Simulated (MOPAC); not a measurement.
## Run report: SiO2, geometry relaxation

System: SiO2, SMILES O=[Si]=O.
Method: PM7, closed shell, dispersion built in (MOPAC 23.2.5).

The atoms were displaced at random from an optimised geometry.

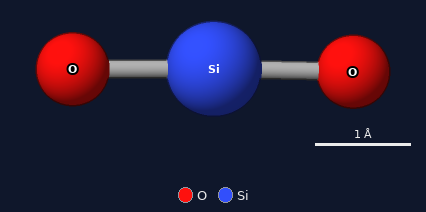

Fig. 1: The structure as given in the input (ball-and-stick view, seen on its broad side). Bond lengths as drawn: O–Si 1.48 to 1.50 Å.

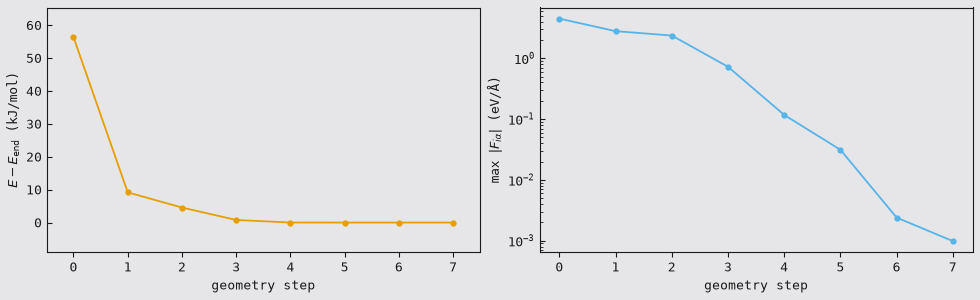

Fig. 2: Progress of the relaxation, step by step (steps are counted from 0).

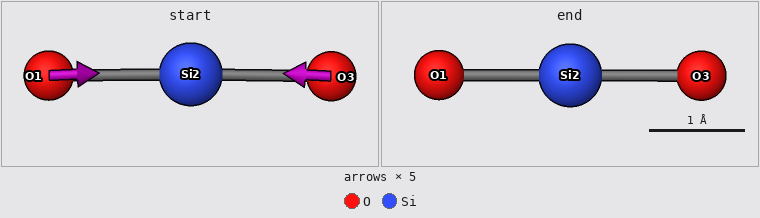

Fig. 3: Before (left) and after (right) the relaxation, at one scale (ball-and-stick view, seen at a tilt). The pink arrows give the displacements, magnified 5 times. The atom that moves furthest after the best rigid fit is O1 (0.11 Å). By element the largest moves are O 0.11 Å, Si 0.01 Å. Among the contacts that change: O1–Si2 1.498 → 1.383 Å, Si2–O3 1.481 → 1.383 Å. After 7 geometry steps the energy has fallen by 56.4 kJ/mol. The largest force component goes from 4.5 to 0.00098 eV/Å. (Atoms are counted from 1 in the order of the input.)

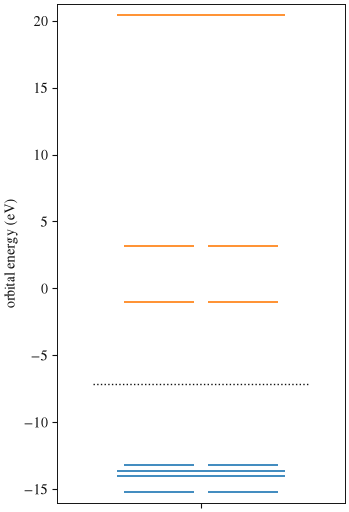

Fig. 4: Orbital energies near the frontier; the dotted line parts filled from empty levels, and levels within 0.02 eV of each other stand side by side. Highest filled −13.19 eV, lowest empty −1.05 eV, 12.14 eV apart.

The input and output of the run follow.

### Input (job.mop)
```
PM7 SINGLET DISP GNORM=0.05 GRADIENTS EF PRECISE CYCLES=300 AUX(PRECISION=6) THREADS=1
PM7 optimise

O      0.685130     1.234179     0.503445
Si    -0.002844     0.002016     0.002354
O     -0.700372    -1.198228    -0.514101
```

Launch command:
```bash
mopac job.mop
```

### Log
```
MOPAC v23.2.5
PM7 CALCULATION RESULTS

 *  PM7        - The PM7 Hamiltonian to be used
 *  SINGLET    - SPIN STATE DEFINED AS A SINGLET
 *  PRECISE    - TIGHTER CRITERIA TO BE USED
 *  EF         - USE EF ROUTINE FOR MINIMUM SEARCH
 *  THREADS=1  - MULTI-THREADING NOT USED
 *  CYCLES=    - DO A MAXIMUM OF 300 STEPS
 *  GNORM      - EXIT WHEN GRADIENT NORM DROPS BELOW 0.050
 *  AUX        - OUTPUT AUXILIARY INFORMATION
 *  GRADIENTS  - ALL GRADIENTS TO BE PRINTED
 *  DISP       - PRINT DISPERSION AND HYDROGEN BOND ENERGIES
PM7 SINGLET DISP GNORM=0.05 GRADIENTS EF PRECISE CYCLES=300 AUX(PRECISION=6) THREADS=1
 PM7 optimise

   ATOM   CHEMICAL          X               Y               Z
  NUMBER   SYMBOL      (ANGSTROMS)     (ANGSTROMS)     (ANGSTROMS)

     1       O          0.68513000  *   1.23417900  *   0.50344500  *
     2      Si         -0.00284400  *   0.00201600  *   0.00235400  *
     3       O         -0.70037200  *  -1.19822800  *  -0.51410100  *

          CARTESIAN COORDINATES

    NO.       ATOM           X           Y           Z

     1         O          0.6851      1.2342      0.5034
     2        Si         -0.0028      0.0020      0.0024
     3         O         -0.7004     -1.1982     -0.5141

           Empirical Formula: O2 Si  =     3 atoms

      MOLECULAR POINT GROUP   :   D2h

 SINGLET STATE CALCULATION

      RHF CALCULATION, NO. OF DOUBLY OCCUPIED LEVELS = 8

          Geometry optimization using EF

          DIAGONAL MATRIX USED AS START HESSIAN

 CYCLE:     1 TIME:   0.008 TIME LEFT:  2.00D  GRAD.:   167.489 HEAT: -99.18676
 CYCLE:     2 TIME:   0.000 TIME LEFT:  2.00D  GRAD.:   100.536 HEAT: -110.4631
 CYCLE:     3 TIME:   0.008 TIME LEFT:  2.00D  GRAD.:    87.238 HEAT: -111.5659
 CYCLE:     4 TIME:   0.000 TIME LEFT:  2.00D  GRAD.:    25.627 HEAT: -112.4695
 CYCLE:     5 TIME:   0.000 TIME LEFT:  2.00D  GRAD.:     4.425 HEAT: -112.6548
 CYCLE:     6 TIME:   0.000 TIME LEFT:  2.00D  GRAD.:     0.991 HEAT: -112.6574
 CYCLE:     7 TIME:   0.008 TIME LEFT:  2.00D  GRAD.:     0.094 HEAT: -112.6575
 CYCLE:     8 TIME:   0.000 TIME LEFT:  2.00D  GRAD.:     0.040 HEAT: -112.6576

     GRADIENT =  0.04019 IS LESS THAN CUTOFF =  0.05000

 -------------------------------------------------------------------------------
 PM7 SINGLET DISP GNORM=0.05 GRADIENTS EF PRECISE CYCLES=300 AUX(PRECISION=6) THREADS=1
 PM7 optimise

     GEOMETRY OPTIMISED USING EIGENVECTOR FOLLOWING (EF).
     SCF FIELD WAS ACHIEVED

                              PM7 CALCULATION

          FINAL HEAT OF FORMATION =       -112.65756 KCAL/MOL =    -471.35924 KJ/MOL

          TOTAL ENERGY            =     -15994.81634 KCAL/MOL = ELECTRONIC ENERGY + CORE-CORE REPULSION
          ENERGY OF ATOMS         =      15882.17430 KCAL/MOL
                              SUM =       -112.64204 KCAL/MOL
          DISPERSION ENERGY       =         -0.01552 KCAL/MOL
                              SUM =       -112.65756 KCAL/MOL = FINAL HEAT OF FORMATION

          TOTAL ENERGY            =       -693.60088 EV
          ELECTRONIC ENERGY       =      -1255.00959 EV
          CORE-CORE REPULSION     =        561.40871 EV
          COSMO AREA              =         82.64 SQUARE ANGSTROMS
          COSMO VOLUME            =         68.95 CUBIC ANGSTROMS

          GRADIENT NORM           =          0.04019          =       0.02320 PER ATOM
          IONIZATION POTENTIAL    =         13.190125 EV
          HOMO LUMO ENERGIES (EV) =        -13.190 -1.047
          NO. OF FILLED LEVELS    =          8
          MOLECULAR WEIGHT        =         60.0843         POINT GROUP:  D*h

          MOLECULAR DIMENSIONS (Angstroms)

            Atom       Atom       Distance
            O     3    O     1     2.76596
           Si     2    O     1     0.00011
            O     3    O     1     0.00000

          SCF CALCULATIONS        =         10

          WALL-CLOCK TIME         =      0.023 SECONDS
          COMPUTATION TIME        =      0.027 SECONDS

       FINAL  POINT  AND  DERIVATIVES

   PARAMETER     ATOM    TYPE            VALUE        GRADIENT
      1          1  O    CARTESIAN X     0.637599     -0.013076  KCAL/ANGSTROM
      2          1  O    CARTESIAN Y     1.141016     -0.006337  KCAL/ANGSTROM
      3          1  O    CARTESIAN Z     0.470202     -0.012452  KCAL/ANGSTROM
      4          2 Si    CARTESIAN X    -0.005680      0.022687  KCAL/ANGSTROM
      5          2 Si    CARTESIAN Y     0.011582      0.006586  KCAL/ANGSTROM
      6          2 Si    CARTESIAN Z    -0.002222      0.022361  KCAL/ANGSTROM
      7          3  O    CARTESIAN X    -0.649083     -0.009611  KCAL/ANGSTROM
      8          3  O    CARTESIAN Y    -1.117740     -0.000250  KCAL/ANGSTROM
      9          3  O    CARTESIAN Z    -0.474795     -0.009908  KCAL/ANGSTROM

   ATOM   CHEMICAL          X               Y               Z
  NUMBER   SYMBOL      (ANGSTROMS)     (ANGSTROMS)     (ANGSTROMS)

     1       O          0.63759858  *   1.14101642  *   0.47020236  *
     2      Si         -0.00567985  *   0.01158212  *  -0.00222214  *
     3       O         -0.64908331  *  -1.11773976  *  -0.47479535  *

                             CARTESIAN COORDINATES

   1    O        0.637598581     1.141016424     0.470202356
   2   Si       -0.005679852     0.011582122    -0.002222136
   3    O       -0.649083308    -1.117739757    -0.474795348

           Empirical Formula: O2 Si  =     3 atoms

      MOLECULAR POINT GROUP   :   D*h

                  EIGENVALUES
 -31.64893 -30.88020 -15.23991 -15.23991 -14.02008 -13.63174 -13.19013 -13.19013
  -1.04701  -1.04701   3.17546   3.19332  20.44991  20.44991  22.55092  22.55092
  25.12691

              NET ATOMIC CHARGES AND DIPOLE CONTRIBUTIONS

  ATOM NO.   TYPE          CHARGE      No. of ELECS.   s-Pop       p-Pop       d-Pop
    1          O          -0.230198        6.2302     1.76526     4.46494
    2         Si           0.460399        3.5396     0.56828     2.54899     0.42233
    3          O          -0.230201        6.2302     1.76527     4.46494
 DIPOLE           X         Y         Z       TOTAL
 POINT-CHG.     0.000    -0.000     0.000     0.000
 HYBRID         0.000    -0.000     0.000     0.000
 SUM            0.000    -0.000     0.000     0.001

          ATOMIC ORBITAL ELECTRON POPULATIONS

     Atom    s        px        py        pz      x^2-y^2     xz        z^2       yz        xy
    1  O   1.76526   1.48752   1.49057   1.48684
    2 Si   0.56828   0.86347   0.81030   0.87523   0.11650   0.04319   0.05822   0.09934   0.10507
    3  O   1.76527   1.48751   1.49060   1.48683

 *                    *
 * JOB ENDED NORMALLY *
 *                    *

 TOTAL JOB TIME:             0.02 SECONDS

 == MOPAC DONE ==
```

### Trajectory as extended XYZ (Å, eV, eV/Å), 8 frames, from step=0 to step=7
```
3
Properties=species:S:1:pos:R:3:forces:R:3 step=0 energy=-4.30114
O     0.6851    1.2342    0.5034   -2.4660  -4.4953  -1.7826
Si   -0.0028    0.0020    0.0024    0.1894   0.6557   0.0837
O    -0.7004   -1.1982   -0.5141    2.2765   3.8396   1.6989
3
Properties=species:S:1:pos:R:3:forces:R:3 step=1 energy=-4.79013
O     0.6172    1.1080    0.4547    1.6021   2.7960   1.1795
Si    0.0012    0.0193    0.0036   -1.1955  -2.0524  -0.8860
O    -0.6378   -1.0950   -0.4670   -0.4067  -0.7436  -0.2936
3
Properties=species:S:1:pos:R:3:forces:R:3 step=2 energy=-4.83796
O     0.6336    1.1372    0.4667   -0.1983  -0.3868  -0.1390
Si   -0.0104   -0.0016   -0.0049    1.3150   2.3697   0.9553
O    -0.6388   -1.0965   -0.4678   -1.1167  -1.9829  -0.8163
3
Properties=species:S:1:pos:R:3:forces:R:3 step=3 energy=-4.87714
O     0.6412    1.1488    0.4726   -0.1501  -0.2803  -0.1073
Si   -0.0035    0.0132   -0.0003   -0.2739  -0.4457  -0.2072
O    -0.6555   -1.1276   -0.4798    0.4240   0.7260   0.3145
3
Properties=species:S:1:pos:R:3:forces:R:3 step=4 energy=-4.88518
O     0.6369    1.1407    0.4695    0.0480   0.0726   0.0373
Si   -0.0048    0.0116   -0.0013   -0.0803  -0.1172  -0.0630
O    -0.6496   -1.1175   -0.4753    0.0323   0.0446   0.0257
3
Properties=species:S:1:pos:R:3:forces:R:3 step=5 energy=-4.88529
O     0.6376    1.1413    0.4701   -0.0084  -0.0190  -0.0054
Si   -0.0056    0.0112   -0.0020    0.0129   0.0313   0.0079
O    -0.6492   -1.1176   -0.4749   -0.0045  -0.0123  -0.0026
3
Properties=species:S:1:pos:R:3:forces:R:3 step=6 energy=-4.88529
O     0.6375    1.1411    0.4701    0.0007  -0.0012   0.0009
Si   -0.0056    0.0115   -0.0021   -0.0014   0.0024  -0.0018
O    -0.6491   -1.1177   -0.4749    0.0007  -0.0012   0.0009
3
Properties=species:S:1:pos:R:3:forces:R:3 step=7 energy=-4.88529
O     0.6376    1.1410    0.4702    0.0006   0.0003   0.0005
Si   -0.0057    0.0116   -0.0022   -0.0010  -0.0003  -0.0010
O    -0.6491   -1.1177   -0.4748    0.0004   0.0000   0.0004
```

### Key numbers

| quantity | value |
| --- | --- |
| outcome | converged |
| total energy | −25.489362 hartree |
| dispersion energy | −0.000025 hartree |
| heat of formation | −112.66 kcal/mol |
| basis functions | 17 |
| largest force | 0.001 eV/Å |
| HOMO | −13.19 eV |
| LUMO | −1.05 eV |
| dipole moment | 0.00 D |
| hardware | 1 thread of Arm Neoverse N1, 98 GiB of memory available, shared host |
| peak memory | 0.072 GiB |

MOPAC's energies along a path are heats of formation.
